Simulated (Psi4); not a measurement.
## Single-point calculation, with input and output: SiNHF$_{3}$

- system: SiNHF$_{3}$, multiplicity 2
- method: CAM-B3LYP/def2-TZVP, UKS (Psi4 1.11)

The geometry comes from this level: PBE0-D4/def2-TZVP.

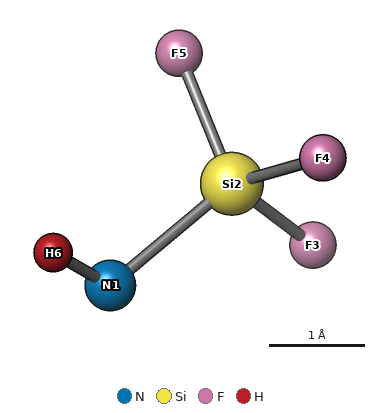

Figure 1. The structure as given in the input (ball-and-stick view, seen at a tilt; atoms are numbered from 1 in the order of the input).

Key numbers

| quantity | value |
| --- | --- |
| outcome | converged |
| total energy | −644.636774 hartree |
| basis functions | 167 |
| ⟨S²⟩ | 0.753 |
| dipole moment | 1.84 D |
| hardware | 1 thread of AMD EPYC (Zen 3), 24 GiB of memory available, shared host |
| wall time | 56 s |
| peak memory | 1.1 GiB |

Input file (calc.in)
```
memory 1600 MB

molecule geom {
  0 2
  N     -0.974500     0.604600     0.713900
  Si     0.193600    -0.089600    -0.346100
  F     -0.087100     0.387600    -1.812600
  F      0.123100    -1.661400    -0.330200
  F      1.652300     0.359600     0.035600
  H     -0.865300     0.335400     1.693200
  symmetry c1
}

set {
  reference uks
  puream true
  scf_type direct
  dft_radial_points 99
  dft_spherical_points 590
  maxiter 100
}

energy('cam-b3lyp/def2-TZVP')
print_variables()
```

Launched with:
```bash
psi4 calc.in calc.out -n 1
```

The program's output
```
Psi4 1.11 release

   => Loading Basis Set <=

    Name: DEF2-TZVP
    Role: ORBITAL
    Keyword: BASIS

         ---------------------------------------------------------
                                   SCF
                              UKS Reference
                        1 Threads,   1525 MiB Core
         ---------------------------------------------------------

  ==> Geometry <==

    Molecular point group: c1
    Full point group: C1

    Geometry (in Angstrom), charge = 0, multiplicity = 2:

       Center              X                  Y                   Z               Mass
    ------------   -----------------  -----------------  -----------------  -----------------
         N           -1.204271684820     0.715326682016     1.094094555198    14.003074004430
         SI          -0.036171684820     0.021126682016     0.034094555198    27.976926534650
         F           -0.316871684820     0.498326682016    -1.432405444802    18.998403162730
         F           -0.106671684820    -1.550673317984     0.049994555198    18.998403162730
         F            1.422528315180     0.470326682016     0.415794555198    18.998403162730
         H           -1.095071684820     0.446126682016     2.073394555198     1.007825032230

  Running in c1 symmetry.

  Rotational constants: A =      0.13652  B =      0.13458  C =      0.13342 [cm^-1]
  Rotational constants: A =   4092.89483  B =   4034.59420  C =   3999.83399 [MHz]
  Nuclear repulsion =  256.064953319374581

  Charge       = 0
  Multiplicity = 2
  Electrons    = 49
  Nalpha       = 25
  Nbeta        = 24

  ==> Algorithm <==

  SCF Algorithm Type is DIRECT.
  DIIS enabled.
  MOM disabled.
  Fractional occupation disabled.
  Guess Type is SAD.
  Energy threshold   = 1.00e-06
  Density threshold  = 1.00e-06
  Integral threshold = 1.00e-12

  ==> Primary Basis <==

  Basis Set: DEF2-TZVP
    Blend: DEF2-TZVP
    Number of shells: 61
    Number of basis functions: 167
    Number of Cartesian functions: 192
    Spherical Harmonics?: true
    Max angular momentum: 3

  ==> DFT Potential <==

   => LibXC <=

    Version 7.1.2

   => Composite Functional: CAM-B3LYP <=

    CAM-B3LYP Hyb-GGA Exchange-Correlation Functional

    Deriv               =              1
    GGA                 =           TRUE
    Meta                =          FALSE

    Exchange Hybrid     =           TRUE
    MP2 Hybrid          =          FALSE

   => Exchange Functionals <=

    0.3500         Becke 88 [omega = 0.3300]
    0.4600   Short-range recipe for B88 functional - erf [omega = 0.3300]

   => Exact (HF) Exchange <=

    0.4600            HF,LR [omega = 0.3300]
    0.1900               HF

   => Correlation Functionals <=

    0.1900   Vosko, Wilk & Nusair (VWN5)
    0.8100   Lee, Yang & Parr

   => LibXC Density Thresholds  <==

    XC_HYB_GGA_XC_CAM_B3LYP:  1.00E-14

   => Molecular Quadrature <=

    Radial Scheme          =       TREUTLER
    Pruning Scheme         =           NONE
    Nuclear Scheme         =       TREUTLER

    Blocking Scheme        =         OCTREE
    BS radius alpha        =              1
    Pruning alpha          =              1
    Radial Points          =             99
    Spherical Points       =            590
    Total Points           =         336687
    Total Blocks           =           2469
    Max Points             =            256
    Max Functions          =            161
    Weights Tolerance      =       1.00E-15

   => Loading Basis Set <=

    Name: (DEF2-TZVP AUX)
    Role: JKFIT
    Keyword: DF_BASIS_SCF

  Starting with a DF guess...

  ==> Integral Setup <==

  DFHelper Memory: AOs need 0.281 GiB; user supplied 0.281 GiB.
  SCF_SUBTYPE=INCORE selected. In-core MEM_DF algorithm will be used.
  Using in-core AOs.

  ==> MemDFJK: Density-Fitted J/K Matrices <==

    J tasked:                   Yes
    K tasked:                   Yes
    wK tasked:                  Yes
    Omega:                3.300E-01
    Memory [MiB]:               287
    Algorithm:                 Core
    Schwarz Cutoff:           1E-12
    Mask sparsity (%):       3.4350
    Fitting Condition:        1E-10

   => Auxiliary Basis Set <=

  Basis Set: (DEF2-TZVP AUX)
    Blend: DEF2-UNIVERSAL-JKFIT
    Number of shells: 144
    Number of basis functions: 454
    Number of Cartesian functions: 547
    Spherical Harmonics?: true
    Max angular momentum: 4

  Cached 50.0% of DFT collocation blocks in 0.549 [GiB].

  Minimum eigenvalue in the overlap matrix is 2.7073558058E-03.
  Reciprocal condition number of the overlap matrix is 4.9434563887E-04.
    Using symmetric orthogonalization.

  ==> Pre-Iterations <==

  SCF Guess: Superposition of Atomic Densities via on-the-fly atomic UHF (no occupation information).

   -------------------------
    Irrep   Nso     Nmo
   -------------------------
     A        167     167
   -------------------------
    Total     167     167
   -------------------------

  ==> Iterations <==

                           Total Energy        Delta E     RMS |[F,P]|

   @DF-UKS iter SAD:  -643.76605225176240   -6.43766e+02   0.00000e+00
   @DF-UKS iter   1:  -644.45290120830737   -6.86849e-01   4.57020e-03 ADIIS/DIIS
   @DF-UKS iter   2:  -644.42892166697868    2.39795e-02   5.03402e-03 ADIIS/DIIS
   @DF-UKS iter   3:  -644.63539787284378   -2.06476e-01   4.12343e-04 ADIIS/DIIS
   @DF-UKS iter   4:  -644.63655348801024   -1.15562e-03   1.43032e-04 ADIIS/DIIS
   @DF-UKS iter   5:  -644.63678379964415   -2.30312e-04   4.98274e-05 DIIS
   @DF-UKS iter   6:  -644.63681699422602   -3.31946e-05   7.22439e-06 DIIS
   @DF-UKS iter   7:  -644.63681916718724   -2.17296e-06   2.23540e-06 DIIS
   @DF-UKS iter   8:  -644.63681934222291   -1.75036e-07   8.15523e-07 DIIS

  DF guess converged.

  ==> DirectJK: Integral-Direct J/K Matrices <==

    J tasked:                  Yes
    K tasked:                  Yes
    wK tasked:                 Yes
    Omega:               3.300E-01
    Integrals threads:           1
    Screening Type:           CSAM
    Screening Cutoff:        1E-12
    Incremental Fock:           No

   @UKS iter   9:  -644.63677357858796   -6.44637e+02   1.10692e-05 DIIS
   @UKS iter  10:  -644.63677364209479   -6.35068e-08   7.30326e-07 DIIS
  Energy and wave function converged.

  ==> Post-Iterations <==

   Electrons on quadrature grid:
      Nalpha   =   24.9999991912 ; deviation = -8.088e-07
      Nbeta    =   23.9999992527 ; deviation = -7.473e-07
      Ntotal   =   48.9999984439 ; deviation = -1.556e-06

   @Spin Contamination Metric:   2.899362698E-03
   @S^2 Expected:                7.500000000E-01
   @S^2 Observed:                7.528993627E-01
   @S   Expected:                5.000000000E-01
   @S   Observed:                5.000000000E-01

    Orbital Energies [Eh]
    ---------------------

    Alpha Occupied:

       1A    -66.299859     2A    -24.785087     3A    -24.785028
       4A    -24.779779     5A    -14.452197     6A     -5.452984
       7A     -3.813266     8A     -3.812958     9A     -3.810609
      10A     -1.328575    11A     -1.301257    12A     -1.297731
      13A     -0.967204    14A     -0.679674    15A     -0.612063
      16A     -0.611837    17A     -0.596468    18A     -0.558503
      19A     -0.558063    20A     -0.543422    21A     -0.537354
      22A     -0.522790    23A     -0.513955    24A     -0.436691
      25A     -0.417052

    Alpha Virtual:

      26A      0.046250    27A      0.100927    28A      0.116831
      29A      0.123612    30A      0.158358    31A      0.242910
      32A      0.245560    33A      0.262280    34A      0.278122
      35A      0.326596    36A      0.383585    37A      0.386230
      38A      0.402239    39A      0.440199    40A      0.459666
      41A      0.470049    42A      0.505904    43A      0.532545
      44A      0.576552    45A      0.606839    46A      0.607118
      47A      0.652162    48A      0.659629    49A      0.684076
      50A      0.702910    51A      0.786014    52A      0.790215
      53A      0.804437    54A      0.950637    55A      0.962913
      56A      0.970008    57A      0.990728    58A      1.025948
      59A      1.032405    60A      1.036072    61A      1.060377
      62A      1.086328    63A      1.105657    64A      1.181990
      65A      1.190435    66A      1.232914    67A      1.309467
      68A      1.349370    69A      1.396553    70A      1.438947
      71A      1.551985    72A      1.574856    73A      1.583262
      74A      1.637982    75A      1.654439    76A      1.669869
      77A      1.928528    78A      1.979243    79A      1.987208
      80A      2.029566    81A      2.030280    82A      2.055432
      83A      2.144473    84A      2.147430    85A      2.240069
      86A      2.347345    87A      2.439123    88A      2.486867
      89A      2.514096    90A      2.560405    91A      2.567291
      92A      2.576994    93A      2.603746    94A      2.610560
      95A      2.612865    96A      2.688502    97A      2.703776
      98A      2.805340    99A      3.124804   100A      3.309038
     101A      3.311884   102A      3.356485   103A      3.372022
     104A      3.380141   105A      3.402683   106A      3.635056
     107A      3.779054   108A      3.797587   109A      3.948764
     110A      3.974977   111A      4.028825   112A      4.033894
     113A      4.109217   114A      4.177632   115A      4.179442
     116A      4.276902   117A      4.406187   118A      4.609934
     119A      4.698451   120A      4.831894   121A      4.943081
     122A      5.026946   123A      5.482581   124A      6.301041
     125A      6.310221   126A      6.440715   127A      6.858034
     128A      6.883639   129A      6.884724   130A      6.895352
     131A      6.897038   132A      6.897763   133A      6.898931
     134A      6.901060   135A      6.909739   136A      6.932226
     137A      6.935932   138A      6.940722   139A      6.959087
     140A      6.964672   141A      6.967524   142A      7.000252
     143A      7.006264   144A      7.007749   145A      7.174448
     146A      7.314583   147A      7.326301   148A      8.290265
     149A      8.318450   150A      8.319800   151A      8.391819
     152A      8.396239   153A      8.434410   154A      8.639161
     155A      8.650361   156A      8.651759   157A      8.668370
     158A      8.704676   159A      8.711974   160A      8.716601
     161A      8.901773   162A      8.905632   163A     11.866545
     164A     31.534769   165A     56.836112   166A     56.918809
     167A     56.936856

    Beta Occupied:

       1A    -66.299965     2A    -24.784601     3A    -24.784554
       4A    -24.779725     5A    -14.433659     6A     -5.453087
       7A     -3.813152     8A     -3.813071     9A     -3.810863
      10A     -1.327781    11A     -1.300172    12A     -1.297352
      13A     -0.912401    14A     -0.677148    15A     -0.610303
      16A     -0.609404    17A     -0.591544    18A     -0.557034
      19A     -0.556696    20A     -0.537429    21A     -0.532882
      22A     -0.516756    23A     -0.513174    24A     -0.395260

    Beta Virtual:

      25A     -0.123560    26A      0.051401    27A      0.102175
      28A      0.117988    29A      0.139031    30A      0.160769
      31A      0.245915    32A      0.250522    33A      0.265723
      34A      0.280689    35A      0.330427    36A      0.393115
      37A      0.398147    38A      0.431746    39A      0.441860
      40A      0.465195    41A      0.477585    42A      0.509996
      43A      0.540094    44A      0.580845    45A      0.610859
      46A      0.611217    47A      0.653623    48A      0.663189
      49A      0.684138    50A      0.703928    51A      0.787081
      52A      0.790466    53A      0.804978    54A      0.952020
      55A      0.963476    56A      0.971739    57A      1.010448
      58A      1.027980    59A      1.035671    60A      1.038309
      61A      1.067893    62A      1.096843    63A      1.105516
      64A      1.185555    65A      1.209663    66A      1.241014
      67A      1.315783    68A      1.355148    69A      1.409199
      70A      1.440816    71A      1.556163    72A      1.593753
      73A      1.604659    74A      1.645204    75A      1.658567
      76A      1.671135    77A      1.947387    78A      1.986001
      79A      1.987514    80A      2.041807    81A      2.050181
      82A      2.059900    83A      2.153684    84A      2.159521
      85A      2.240543    86A      2.395283    87A      2.446266
      88A      2.493745    89A      2.517089    90A      2.562087
      91A      2.569102    92A      2.580420    93A      2.604279
      94A      2.611699    95A      2.615095    96A      2.689171
      97A      2.704447    98A      2.820149    99A      3.144020
     100A      3.310153   101A      3.313275   102A      3.357397
     103A      3.374153   104A      3.381611   105A      3.406824
     106A      3.637358   107A      3.780791   108A      3.797978
     109A      3.992812   110A      4.000217   111A      4.056063
     112A      4.065916   113A      4.115397   114A      4.203593
     115A      4.218345   116A      4.325297   117A      4.414875
     118A      4.681397   119A      4.774971   120A      4.900616
     121A      4.960161   122A      5.052469   123A      5.499911
     124A      6.301708   125A      6.310234   126A      6.442020
     127A      6.858314   128A      6.884311   129A      6.885171
     130A      6.896064   131A      6.897742   132A      6.898327
     133A      6.899661   134A      6.901466   135A      6.910308
     136A      6.932859   137A      6.936646   138A      6.941100
     139A      6.959664   140A      6.964999   141A      6.968008
     142A      7.000717   143A      7.006556   144A      7.008207
     145A      7.175352   146A      7.315311   147A      7.326440
     148A      8.291001   149A      8.319515   150A      8.320933
     151A      8.392856   152A      8.397471   153A      8.435200
     154A      8.640415   155A      8.650638   156A      8.652690
     157A      8.669347   158A      8.705265   159A      8.712371
     160A      8.717244   161A      8.902665   162A      8.905880
     163A     11.866807   164A     31.555729   165A     56.836444
     166A     56.919286   167A     56.937056

    Final Occupation by Irrep:
              A
    DOCC [    24 ]
    SOCC [     1 ]
    NA   [    25 ]
    NB   [    24 ]

  @UKS Final Energy:  -644.63677364209479

   => Energetics <=

    Nuclear Repulsion Energy =            256.0649533193745810
    One-Electron Energy =               -1404.1463121670935834
    Two-Electron Energy =                 548.2400752052657253
    DFT Exchange-Correlation Energy =     -44.7954899996415534
    Empirical Dispersion Energy =           0.0000000000000000
    VV10 Nonlocal Energy =                  0.0000000000000000
    Total Energy =                       -644.6367736420947949

  UHF NO Occupations:
  HONO-2 :   23  A 1.9997536
  HONO-1 :   24  A 1.9990816
  HONO-0 :   25  A 1.0000000
  LUNO+0 :   26  A 0.0009184
  LUNO+1 :   27  A 0.0002464
  LUNO+2 :   28  A 0.0002299
  LUNO+3 :   29  A 0.0000494

Computation Completed

Properties will be evaluated at   0.000000,   0.000000,   0.000000 [a0]

Properties computed using the SCF density matrix

 Multipole Moments:

 ------------------------------------------------------------------------------------
     Multipole            Electronic (a.u.)      Nuclear  (a.u.)        Total (a.u.)
 ------------------------------------------------------------------------------------

 L = 1.  Multiply by 2.5417464519 to convert [e a0] to [Debye]
 Dipole X            :          1.9124051           -1.9662838           -0.0538787
 Dipole Y            :         -1.0601180            0.9656641           -0.0944539
 Dipole Z            :         -2.1377574            2.8531713            0.7154138
 Magnitude           :                                                    0.7236307

 ------------------------------------------------------------------------------------

	total time  =         54 seconds =       0.90 minutes

  Variable Map:
  ----------------------------------------------------------------------------
  "CURRENT ENERGY"              =>    -644.636773642095
  "CURRENT REFERENCE ENERGY"    =>    -644.636773642095
  "DD SOLVATION ENERGY"         =>       0.000000000000
  "DFT FUNCTIONAL TOTAL ENERGY" =>    -644.636773642095
  "DFT TOTAL ENERGY"            =>    -644.636773642095
  "DFT VV10 ENERGY"             =>       0.000000000000
  "DFT XC ENERGY"               =>     -44.795489999642
  "GRID ELECTRONS ALPHA"        =>      24.999999191194
  "GRID ELECTRONS BETA"         =>      23.999999252661
  "GRID ELECTRONS TOTAL"        =>      48.999998443855
  "NUCLEAR REPULSION ENERGY"    =>     256.064953319375
  "ONE-ELECTRON ENERGY"         =>   -1404.146312167094
  "PCM POLARIZATION ENERGY"     =>       0.000000000000
  "PE ENERGY"                   =>       0.000000000000
  "SCF ITERATION ENERGY"        =>    -644.636773642095
  "SCF ITERATIONS"              =>      10.000000000000
  "SCF TOTAL ENERGY"            =>    -644.636773642095
  "TWO-ELECTRON ENERGY"         =>     548.240075205266
  "XC GRID RADIAL POINTS"       =>      99.000000000000
  "XC GRID SPHERICAL POINTS"    =>     590.000000000000
  "XC GRID TOTAL POINTS"        =>  336687.000000000000

  Array Variable Map:
  ----------------------------------------------------------------------------
  "CURRENT DIPOLE"              =>      -0.053878674791 ... 0.715413807774 1 by 3
  "SCF DIPOLE"                  =>      -0.053878674791 ... 0.715413807774 1 by 3
  "SCF TOTAL ENERGIES"          =>    -644.636773578588 ... -644.636773642095 1 by 2

    Psi4 run time: 0:00:54.31
```
